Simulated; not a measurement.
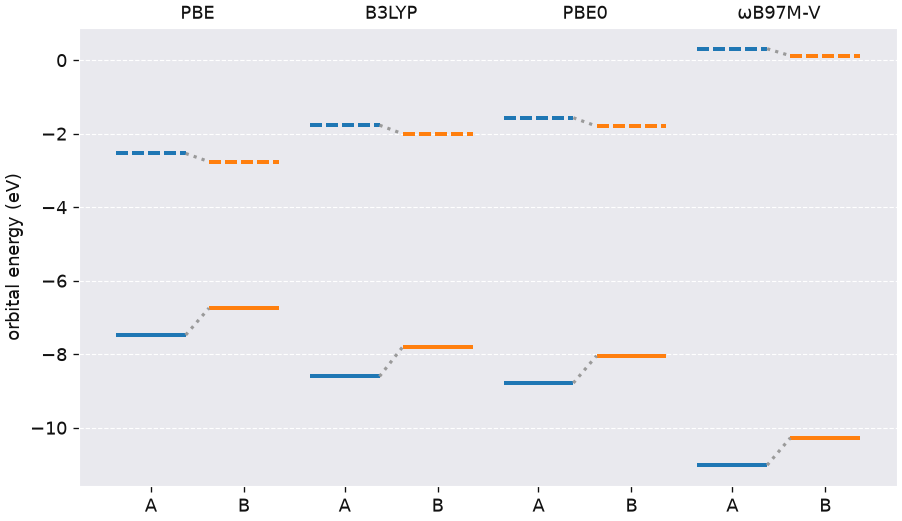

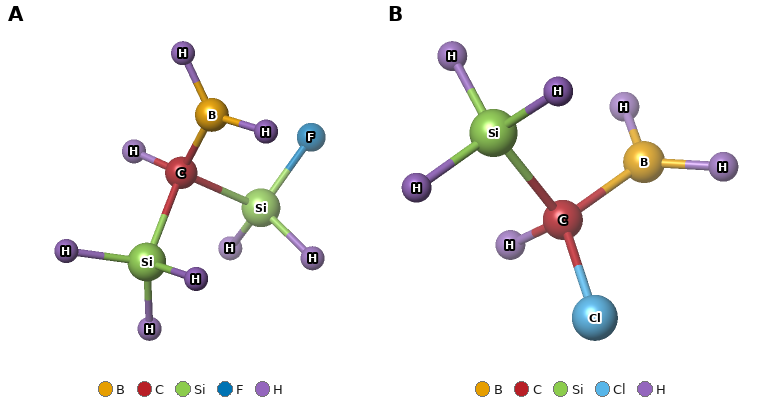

One change: A, CH₈BFSi₂ (SMILES B[C@H]([SiH3])[SiH2]F), becomes B, CH₆BClSi (SMILES B[C@H]([SiH3])Cl). SiH₂F (bound through Si) on C is replaced by Cl. HOMO (solid) and LUMO (dashed) computed in def2-TZVPP at PBE0-D4/def2-TZVP geometries, both minima by their frequencies, gas phase. Empty levels above zero depend strongly on the basis.

Question: What does the change do to HOMO and LUMO?

Answer: PBE: the HOMO rises by 0.73 eV, the LUMO falls by 0.22 eV, and the separation goes from 4.94 to 3.98 eV. B3LYP: the HOMO rises by 0.81 eV, the LUMO falls by 0.24 eV, and the separation goes from 6.83 to 5.79 eV. PBE0: the HOMO rises by 0.74 eV, the LUMO falls by 0.23 eV, and the separation goes from 7.22 to 6.24 eV. ωB97M-V: the HOMO rises by 0.75 eV, the LUMO falls by 0.19 eV, and the separation goes from 11.33 to 10.39 eV.

Question: Do the functionals agree on the effect?

Answer: They agree on the direction for both levels; the HOMO shift lies between 0.73 and 0.81 eV and the LUMO shift between −0.24 and −0.19 eV, while the separations themselves differ by up to 6.4 eV between functionals.

Note: one conformer of each flexible molecule.
